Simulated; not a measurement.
# Band structure of 1T-PtSe₂ bilayer in an electric field

1T-PtSe₂ bilayer, a = 3.705 Å in the plane. Calculated with the r²SCAN functional (a plane-wave cutoff of 500 eV and 12 × 12 × 1 k-points). The field stands at right angles to the layer. Each panel has its zero at its own valence-band top.

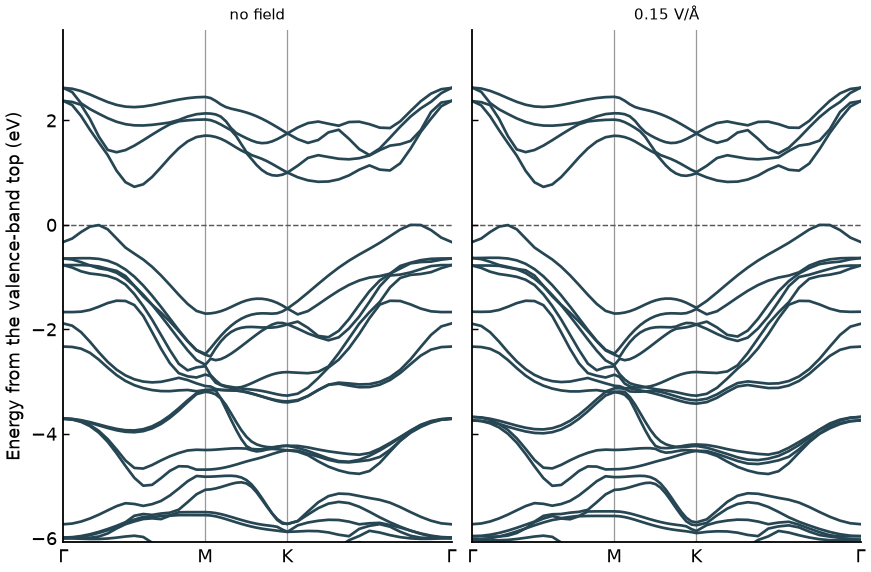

```
   field  gap on the path (eV)  smallest vertical gap (eV)                                     valence top                               conduction bottom
no field                  0.73                        1.25  between Γ and K (about 25 % of the way from Γ)  between M and Γ (about 50 % of the way from M)
0.15 V/Å                  0.73                        1.25  between Γ and K (about 25 % of the way from Γ)  between M and Γ (about 50 % of the way from M)
```

The gap on this path changes by less than 0.01 eV. Spin–orbit coupling is left out.

Measured cost of the runs behind these results (r2SCAN-D4, PtSe2, 6 atoms, k-mesh 12×12×1, cutoff 500 eV), all on 8 threads of Arm Neoverse V1, shared host:

| run | wall time |
| --- | --- |
| SCF, bands and DOS | 34 s |
| SCF and bands | 27 s |
